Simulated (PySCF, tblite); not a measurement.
**C₄H₁₀GeS₃: geometry, infrared bands and NMR shifts**

Aim: predict the infrared bands and NMR shifts of C₄H₁₀GeS₃ (`C[S][Ge@H]([CH3])[S]C(C)=S`).

Computed with tblite 0.8.0 and PySCF 2.14.0, with density-fitted response routines of our own, on a single molecule in the gas phase. Atoms are numbered from 0 throughout.

### Step 1. The starting structure

18 atoms, charge 0, multiplicity 1; geometry from: force field or distance geometry start.

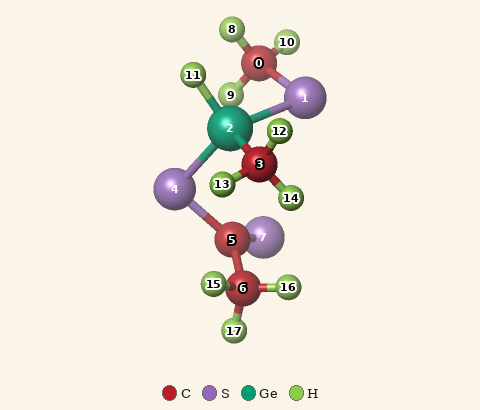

As it starts; carbon red, sulfur purple, germanium teal, hydrogen green, atoms numbered.

### Step 2. Optimising the geometry with GFN2-xTB

What the job is given:

```
{"job": {"kind": "relax", "xc": "GFN2-xTB", "basis": "xTB"}, "charge": 0, "multiplicity": 1}
C     -3.064000    -0.600300    -0.027500
S     -2.017500     0.621500    -0.877300
Ge    -0.497500     0.657100     0.775700
C      0.835200     2.019500     0.374200
S      0.449100    -1.337400     1.039800
C      1.059500    -1.414100    -0.655600
C      2.430300    -0.883800    -0.985300
S      0.310600    -2.112700    -1.644500
H     -3.401200    -0.202900     0.955500
H     -2.526000    -1.550600     0.123900
H     -3.967800    -0.796200    -0.657100
H     -1.219200     1.039700     2.098200
H      0.364200     3.018600     0.438600
H      1.656900     1.947000     1.127800
H      1.244100     1.854700    -0.631200
H      2.879900    -0.407000    -0.076100
H      2.362900    -0.125700    -1.787600
H      3.091600    -1.721100    -1.309900
```

The run is started by

```bash
$ OMP_NUM_THREADS=1 python probes_run.py task.json out
```

The driver reads the jobs from task.json and runs them one after another.

What it wrote:

```text
step      E/eV     max force
  0    -688.34241   14.485
  1    -689.02590    5.916
  2    -689.42939    3.432
  3    -689.56024    2.720
  4    -689.62773    0.632
  5    -689.64087    0.321
  6    -689.66395    0.352
  7    -689.67036    0.244
  8    -689.67848    0.219
  9    -689.68551    0.336
 10    -689.69594    0.437
 11    -689.70472    0.333
 12    -689.71030    0.143
 13    -689.71283    0.136
 14    -689.71456    0.142
 15    -689.71623    0.140
 16    -689.71772    0.098
 17    -689.71879    0.082
 18    -689.71957    0.083
 19    -689.72035    0.088
 20    -689.72125    0.075
 21    -689.72224    0.091
 22    -689.72325    0.086
 23    -689.72429    0.099
 24    -689.72539    0.091
 25    -689.72653    0.092
 26    -689.72761    0.071
 27    -689.72859    0.083
 28    -689.72956    0.086
 29    -689.73052    0.076
 30    -689.73147    0.077
 31    -689.73229    0.077
 32    -689.73293    0.061
 33    -689.73347    0.057
 34    -689.73404    0.061
 35    -689.73470    0.082
 36    -689.73535    0.079
 37    -689.73580    0.053
 38    -689.73606    0.040
 39    -689.73626    0.052
 40    -689.73657    0.082
 41    -689.73709    0.104
 42    -689.73790    0.102
 43    -689.73890    0.087
 44    -689.73978    0.071
 45    -689.74047    0.056
 46    -689.74110    0.069
 47    -689.74160    0.068
 48    -689.74196    0.050
 49    -689.74224    0.046
 50    -689.74249    0.045
 51    -689.74281    0.048
 52    -689.74330    0.062
 53    -689.74409    0.066
 54    -689.74524    0.094
 55    -689.74667    0.102
 56    -689.74817    0.121
 57    -689.74951    0.113
 58    -689.75055    0.110
 59    -689.75157    0.092
 60    -689.75299    0.087
 61    -689.75539    0.125
 62    -689.75660    0.121
 63    -689.75880    0.119
 64    -689.76064    0.104
 65    -689.76242    0.177
 66    -689.76460    0.164
 67    -689.76618    0.122
 68    -689.76765    0.087
 69    -689.76867    0.102
 70    -689.77068    0.161
 71    -689.77274    0.139
 72    -689.77447    0.102
 73    -689.77568    0.145
 74    -689.77737    0.154
 75    -689.78056    0.146
 76    -689.78590    0.169
 77    -689.79024    0.170
 78    -689.79384    0.192
 79    -689.79689    0.288
 80    -689.80388    0.313
 81    -689.81183    0.254
 82    -689.82276    0.245
 83    -689.82651    0.221
 84    -689.83215    0.180
 85    -689.84088    0.327
 86    -689.84771    0.231
 87    -689.85556    0.210
 88    -689.86424    0.158
 89    -689.86952    0.144
 90    -689.87372    0.173
 91    -689.87705    0.174
 92    -689.87988    0.219
 93    -689.88389    0.167
 94    -689.88994    0.185
 95    -689.89622    0.259
 96    -689.90810    0.439
 97    -689.92122    0.368
 98    -689.93823    0.257
 99    -689.95202    0.569
100    -689.93743    1.032
101    -689.97307    0.354
102    -689.98216    0.289
103    -689.99543    0.505
104    -690.00175    0.308
105    -690.00693    0.326
106    -690.01138    0.114
107    -690.01594    0.201
108    -690.02007    0.154
109    -690.02371    0.183
110    -690.02532    0.121
111    -690.02812    0.125
112    -690.03026    0.127
113    -690.03136    0.101
114    -690.03239    0.093
115    -690.03332    0.086
116    -690.03402    0.071
117    -690.03482    0.057
118    -690.03551    0.066
119    -690.03634    0.076
120    -690.03720    0.059
121    -690.03799    0.063
122    -690.03866    0.060
123    -690.03945    0.078
124    -690.04061    0.088
125    -690.04215    0.085
126    -690.04385    0.086
127    -690.04538    0.093
128    -690.04669    0.103
129    -690.04805    0.146
130    -690.04937    0.104
131    -690.05059    0.095
132    -690.05145    0.096
133    -690.05239    0.081
134    -690.05336    0.067
135    -690.05414    0.059
136    -690.05474    0.052
137    -690.05539    0.054
138    -690.05628    0.068
139    -690.05743    0.087
140    -690.05859    0.078
141    -690.05977    0.063
142    -690.06100    0.079
143    -690.06214    0.129
144    -690.06311    0.058
145    -690.06375    0.042
146    -690.06404    0.035
147    -690.06428    0.035
148    -690.06447    0.027
149    -690.06464    0.027
150    -690.06480    0.029
151    -690.06497    0.023
152    -690.06509    0.020
153    -690.06518    0.017
154    -690.06528    0.020
155    -690.06538    0.024
156    -690.06548    0.026
157    -690.06558    0.023
158    -690.06568    0.019
159    -690.06577    0.018
160    -690.06585    0.019
161    -690.06594    0.021
162    -690.06602    0.016
163    -690.06608    0.017
164    -690.06612    0.014
165    -690.06617    0.017
166    -690.06624    0.021
167    -690.06634    0.025
168    -690.06645    0.031
169    -690.06655    0.029
170    -690.06665    0.023
171    -690.06680    0.032
172    -690.06702    0.033
173    -690.06732    0.040
174    -690.06764    0.043
175    -690.06798    0.044
176    -690.06836    0.053
177    -690.06880    0.061
178    -690.06900    0.117
179    -690.06962    0.054
180    -690.07001    0.046
181    -690.07069    0.050
182    -690.07123    0.050
183    -690.07204    0.049
184    -690.07254    0.051
185    -690.07266    0.046
186    -690.07297    0.041
187    -690.07310    0.037
188    -690.07328    0.034
189    -690.07338    0.032
190    -690.07353    0.028
191    -690.07367    0.028
192    -690.07380    0.022
193    -690.07386    0.022
194    -690.07394    0.015
195    -690.07399    0.014
196    -690.07403    0.014
197    -690.07406    0.012
198    -690.07410    0.011
199    -690.07412    0.010
```

Step by step: (not every step is listed)

| step | energy from step 0 (eV) | largest force (eV/Å) |
| --- | --- | --- |
| 0 | 0.0000 | 14.4850 |
| 1 | -0.6835 | 5.9165 |
| 2 | -1.0870 | 3.4321 |
| 3 | -1.2178 | 2.7196 |
| 4 | -1.2853 | 0.6318 |
| 5 | -1.2985 | 0.3206 |
| 6 | -1.3215 | 0.3518 |
| 7 | -1.3279 | 0.2445 |
| 8 | -1.3361 | 0.2190 |
| 26 | -1.3852 | 0.0707 |
| 44 | -1.3974 | 0.0708 |
| 62 | -1.4142 | 0.1213 |
| 80 | -1.4615 | 0.3132 |
| 98 | -1.5958 | 0.2573 |
| 116 | -1.6916 | 0.0707 |
| 134 | -1.7110 | 0.0675 |
| 152 | -1.7227 | 0.0205 |
| 170 | -1.7242 | 0.0227 |
| 188 | -1.7309 | 0.0343 |
| 194 | -1.7315 | 0.0147 |
| 195 | -1.7316 | 0.0145 |
| 196 | -1.7316 | 0.0143 |
| 197 | -1.7317 | 0.0120 |
| 198 | -1.7317 | 0.0114 |
| 199 | -1.7317 | 0.0101 |

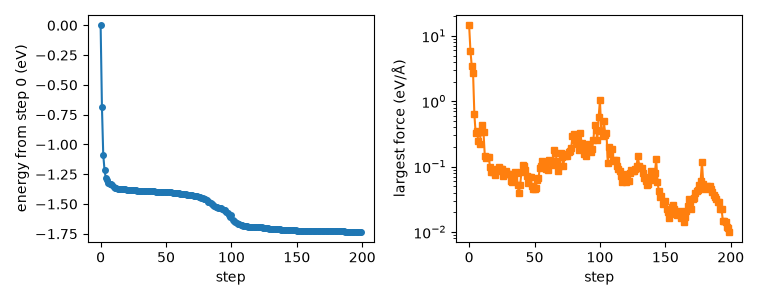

Energy and force, step by step.

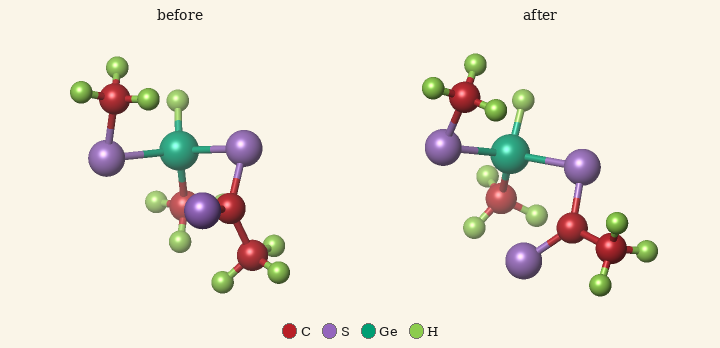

Before and after, at one scale.

Distances of close pairs at the start and the end, largest changes first:

| bond | before (Å) | after (Å) | change (Å) |
| --- | --- | --- | --- |
| C5–S7 | 1.424 | 1.633 | +0.209 |
| Ge2–S4 | 2.223 | 2.299 | +0.076 |
| S4–C5 | 1.804 | 1.733 | -0.070 |
| Ge2–C3 | 1.948 | 1.989 | +0.042 |
| C0–H10 | 1.119 | 1.085 | -0.034 |
| C3–H13 | 1.117 | 1.086 | -0.031 |
| C6–H15 | 1.121 | 1.091 | -0.030 |
| C0–H8 | 1.113 | 1.087 | -0.026 |

The final coordinates are the input of the step that follows.

### Step 3. Vibrational analysis with GFN2-xTB

What the job is given:

```
{"job": {"kind": "ir", "xc": "GFN2-xTB", "basis": "xTB"}, "charge": 0, "multiplicity": 1}
C     -2.945062    -0.915053     0.031388
S     -2.273090     0.613178    -0.709833
Ge    -0.572659     0.975412     0.684213
C      0.343867     2.724880     0.446953
S      0.819109    -0.848277     0.836684
C      1.560571    -0.794960    -0.728906
C      2.490127    -1.919136    -1.023782
S      1.274554     0.406482    -1.796704
H     -3.175446    -0.750881     1.080658
H     -2.232741    -1.727576    -0.083234
H     -3.852457    -1.139723    -0.518902
H     -1.152501     0.849950     2.107993
H     -0.136160     3.461454     1.083542
H      1.391461     2.642215     0.720308
H      0.272698     3.039164    -0.589595
H      3.347694    -1.875689    -0.351541
H      2.837482    -1.860404    -2.052267
H      1.993796    -2.874720    -0.855269
```

What it wrote:

```text
mode    cm-1     km/mol
  1      32.8      1.58
  2      38.1      2.99
  3      52.3      1.05
  4      63.5      0.36
  5      79.4      2.35
  6      90.0      2.42
  7      92.5      3.51
  8     117.7     11.79
  9     134.8      7.12
 10     148.4      2.15
 11     195.3      1.81
 12     242.9     15.28
 13     332.1      0.16
 14     369.1     19.08
 15     383.9     31.14
 16     400.3      2.30
 17     555.2     18.76
 18     604.8     55.07
 19     615.9    107.72
 20     664.7    121.72
 21     709.8      4.28
 22     777.7    118.32
 23     810.7    112.91
 24     885.5     58.32
 25     944.1      0.03
 26     948.5      6.85
 27     987.1      6.48
 28    1110.4     85.36
 29    1214.5     85.58
 30    1289.9      5.03
 31    1317.1      0.17
 32    1382.1     31.19
 33    1426.7      2.80
 34    1429.1      0.85
 35    1440.1      9.06
 36    1444.5      8.88
 37    1450.0      8.62
 38    1453.0      1.28
 39    1732.5    401.28
 40    2991.4      2.52
 41    3008.1      4.67
 42    3012.7      2.51
 43    3021.2      7.74
 44    3021.9      0.28
 45    3030.3     15.12
 46    3035.9     12.31
 47    3044.1      6.55
 48    3059.1      1.49
```

The strongest bands and the atoms that carry them (share of the mass-weighted mode):

| cm⁻¹ | km/mol | atoms |
| --- | --- | --- |
| 616 | 107.7 | H11 55 %, S4 12 % |
| 665 | 121.7 | H11 81 % |
| 778 | 118.3 | H13 49 %, H12 20 %, C3 16 %, H14 12 % |
| 811 | 112.9 | H14 35 %, H12 31 %, C3 16 %, H11 13 % |
| 886 | 58.3 | C5 33 %, C6 14 %, S7 14 %, H16 13 % |
| 1110 | 85.4 | C5 40 %, H16 30 %, C6 21 % |
| 1214 | 85.6 | C5 70 %, C6 13 % |
| 1732 | 401.3 | H11 99 % |

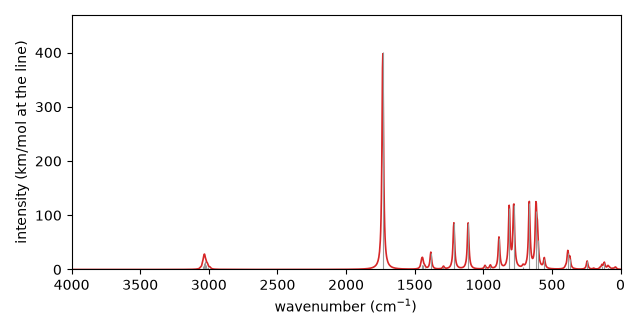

The infrared spectrum from these modes, unscaled. Lines are broadened to a width of 14 cm⁻¹ (Lorentzian).

### Step 4. Shielding tensors: PBE0/pcSseg-1

Same as in step 3 but for these lines:

```diff
@@ -1,2 +1,2 @@
-{"job": {"kind": "ir", "xc": "GFN2-xTB", "basis": "xTB"}, "charge": 0, "multiplicity": 1}
+{"job": {"kind": "nmr", "xc": "PBE0", "basis": "pcSseg-1"}, "charge": 0, "multiplicity": 1}
 C     -2.945062    -0.915053     0.031388
```

With the program's defaults for keys left out, this is: GIAO PBE0/pcSseg-1 NMR shielding, non-relativistic, gas phase.

What it wrote:

```text
coarse grid: 71808 points
cycle   1  E = -3428.7928290076  dE =  3.354e-02  |g| = 9.883e-01  |ddm| = 4.114e+00
cycle   2  E = -3428.6637036057  dE =  1.291e-01  |g| = 1.211e+00  |ddm| = 1.690e+00
cycle   3  E = -3428.8810051889  dE = -2.173e-01  |g| = 2.795e-01  |ddm| = 1.377e+00
cycle   4  E = -3428.9016871953  dE = -2.068e-02  |g| = 1.052e-01  |ddm| = 4.683e-01
cycle   5  E = -3428.9043875071  dE = -2.700e-03  |g| = 2.043e-02  |ddm| = 1.364e-01
cycle   6  E = -3428.9045100678  dE = -1.226e-04  |g| = 4.276e-03  |ddm| = 3.412e-02
cycle   7  E = -3428.9045140839  dE = -4.016e-06  |g| = 2.028e-03  |ddm| = 7.100e-03
final grid: 146832 points
cycle   8  E = -3428.9045491643  dE =  1.514e-06  |g| = 3.016e-03  |ddm| = 6.901e-03
cycle   9  E = -3428.9045447064  dE =  4.458e-06  |g| = 4.802e-03  |ddm| = 1.085e-02
cycle  10  E = -3428.9045518877  dE = -7.181e-06  |g| = 4.409e-04  |ddm| = 7.135e-03
cycle  11  E = -3428.9045519432  dE = -5.556e-08  |g| = 9.928e-05  |ddm| = 6.238e-04
cycle  12  E = -3428.9045519457  dE = -2.446e-09  |g| = 1.627e-05  |ddm| = 1.101e-04
cycle  13  E = -3428.9045519458  dE = -6.185e-11  |g| = 3.410e-06  |ddm| = 1.737e-05
converged SCF energy = -3428.9045519458

GIAO shielding tensors (ppm)
atom      isotropic    diamagn.    paramagn.     s11        s22        s33       span
  0 C      169.217     250.953     -81.736    157.017    161.040    189.594     32.577
  1 S      635.326    1058.401    -423.075    510.258    570.303    825.417    315.159
  2 Ge    1305.999    2757.923   -1451.924   1078.016   1309.242   1530.739    452.722
  3 C      175.627     250.059     -74.432    165.063    168.131    193.687     28.625
  4 S      216.250    1060.773    -844.523   -117.639    158.846    607.543    725.182
  5 C      -69.991     263.633    -333.624   -229.875   -107.757    127.660    357.535
  6 C      144.291     246.196    -101.905    122.377    123.066    187.430     65.052
  7 S     -352.718    1060.312   -1413.030  -1130.112   -309.928    381.887   1511.998
  8 H       29.575      30.031      -0.455     24.252     27.314     37.160     12.908
  9 H       29.357      31.698      -2.341     22.289     29.308     36.475     14.186
 10 H       29.653      28.407       1.246     23.753     26.139     39.066     15.312
 11 H       26.023      30.480      -4.456     19.925     20.955     37.191     17.266
 12 H       30.736      28.171       2.565     25.316     27.294     39.599     14.283
 13 H       30.632      30.433       0.198     25.183     29.070     37.641     12.458
 14 H       30.151      30.373      -0.222     25.202     28.560     36.692     11.489
 15 H       28.530      27.551       0.979     25.012     27.519     33.060      8.048
 16 H       28.515      28.402       0.113     24.274     28.056     33.214      8.940
 17 H       28.579      28.445       0.134     24.829     28.109     32.798      7.969
```

It took 2.4 min on 1 thread of Arm Neoverse N1, shared host; peak memory 1.1 GiB.

Shifts follow as δ = σ(reference) − σ, with reference shieldings (ppm) from runs at the same level and on the same kind of geometry: 1H TMS 31.72, 13C TMS 186.9, 33S CS2 504, 73Ge GeMe4 1331. The references are single molecules in the gas phase. Atoms listed in one row are averaged.

| atoms | environment | σ (ppm) | δ (ppm) |
| --- | --- | --- | --- |
| C5 | thiocarbonyl carbon | -70.0 | 256.9 |
| C6 | methyl carbon | 144.3 | 42.6 |
| C0 | methyl carbon bonded to S | 169.2 | 17.7 |
| C3 | methyl carbon bonded to Ge | 175.6 | 11.3 |
| H11 | hydrogen on a germanium bonded to C, 2 S | 26.02 | 5.69 |
| H15, H16, H17 | hydrogen on a methyl carbon | 28.54 | 3.18 |
| H8, H9, H10 | hydrogen on a methyl carbon bonded to S | 29.53 | 2.19 |
| H12, H13, H14 | hydrogen on a methyl carbon bonded to Ge | 30.51 | 1.21 |
| S7 | thione sulfur | -353 | 856 |
| S4 | sulfur bonded to C, Ge | 216 | 287 |
| S1 | sulfur bonded to C, Ge | 635 | -132 |
| Ge2 | germanium bonded to C, 2 S, H | 1306 | 25 |

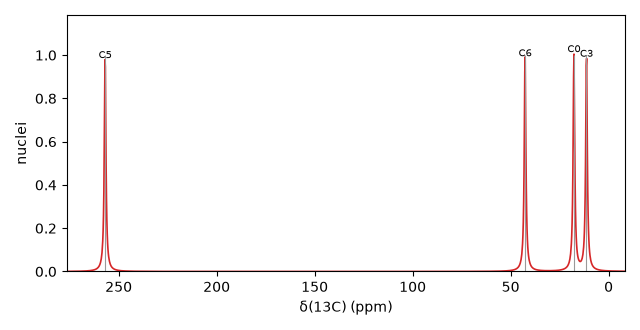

13C lines at the computed shifts, without couplings. Lines are broadened to a width of 0.98 ppm (Lorentzian).

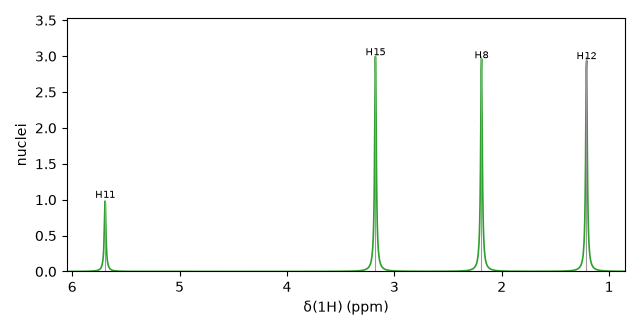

1H lines at the computed shifts, without couplings. Lines are broadened to a width of 0.02 ppm (Lorentzian).

Charges from the same density, by scheme (e):

| atoms | Mulliken | IAO | Hirshfeld | ESP fit |
| --- | --- | --- | --- | --- |
| C0 | -0.38 | -0.49 | -0.12 | -0.46 |
| S1 | -0.19 | -0.13 | -0.09 | -0.23 |
| Ge2 | 0.30 | 0.64 | 0.32 | 0.61 |
| C3 | -0.49 | -0.65 | -0.19 | -0.91 |
| S4 | -0.04 | -0.06 | -0.05 | -0.25 |
| C5 | -0.44 | -0.16 | 0.02 | 0.25 |
| C6 | -0.14 | -0.43 | -0.12 | -0.49 |
| S7 | -0.03 | -0.10 | -0.11 | -0.25 |

IAO charges:

C0 -0.49; S1 -0.13; Ge2 0.64; C3 -0.65; S4 -0.06; C5 -0.16; C6 -0.43; S7 -0.10; H8 0.16; H9 0.16; H10 0.17; H11 -0.10; H12 0.16; H13 0.17; H14 0.17; H15 0.17; H16 0.17; H17 0.17

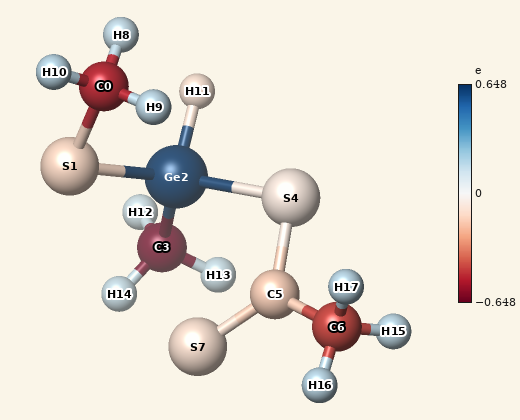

IAO charges, as colours on the atoms.

Mayer bond orders: C0–S1 0.98, S1–Ge2 1.04, Ge2–C3 1.04, Ge2–S4 0.84, S4–C5 1.11, C5–C6 0.99, C5–S7 1.72.

Orbitals, density, ELF and potential are computed afterwards from the orbital file.

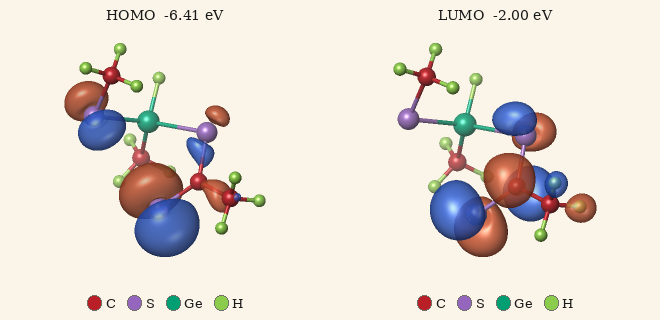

PBE0/pcSseg-1 orbitals near the gap, drawn at the value that encloses 70 % of each; the two colours are the two signs.

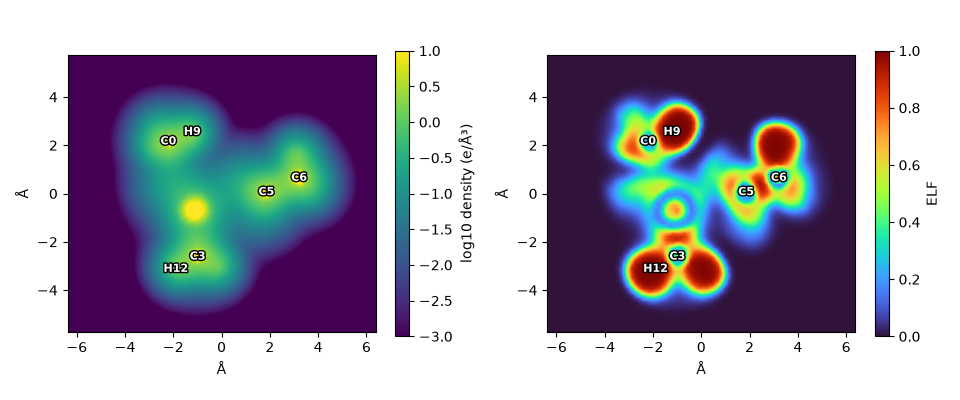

Density (left) and ELF (right) in a plane through or near 6 of the atoms.

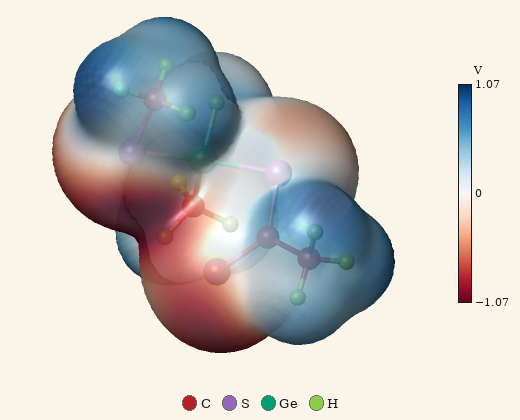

The potential that a unit positive charge feels on the 0.002 e/bohr³ surface, from -1.07 V near S1 to 0.91 V near H15.

### Step 5. Summary of results

| quantity | value |
| --- | --- |
| strongest single infrared mode (GFN2-xTB) | 1732 cm⁻¹, 401 km/mol |
| zero-point energy (GFN2-xTB) | 78.9 kcal/mol |
| 13C shifts against TMS (PBE0/pcSseg-1) | 256.9, 42.6, 17.7, 11.3 ppm |
| 1H shifts against TMS (PBE0/pcSseg-1, means over atoms taken as alike) | 5.69, 3.18, 2.19, 1.21 ppm |
| 33S shifts against CS2 (PBE0/pcSseg-1) | 856, 287, -132 ppm |
| 73Ge shifts against GeMe4 (PBE0/pcSseg-1) | 25 ppm |
| surface potential, least and greatest | -1.07 V and 0.91 V |

The optimisation took 199 steps and gained 1.732 eV; among the close pairs (by a distance rule), C5–S7 changed most, from 1.424 to 1.633 Å. All 48 modes are real, so the xTB geometry is a minimum. The strongest single mode, at 1732 cm⁻¹, moves mainly H11. Unscaled tight-binding wavenumbers are off by several per cent, some by more. Its intensities can rank the bands wrongly. C5 (thiocarbonyl carbon) lies farthest downfield among carbon, at 256.9 ppm; the small n→π* gap of C=S deshields it strongly. At PBE0/pcSseg-1: The largest span, 1512 ppm, is at S7, where the paramagnetic term is -1413 ppm. At PBE0/pcSseg-1, counted by nearest atom on the grid, the HOMO lies on S7 63 %; S1 17 %, the LUMO on C5 40 %; S7 33 %. Spin-orbit coupling is left out, which matters for shieldings and couplings at and beside the heavy atoms.
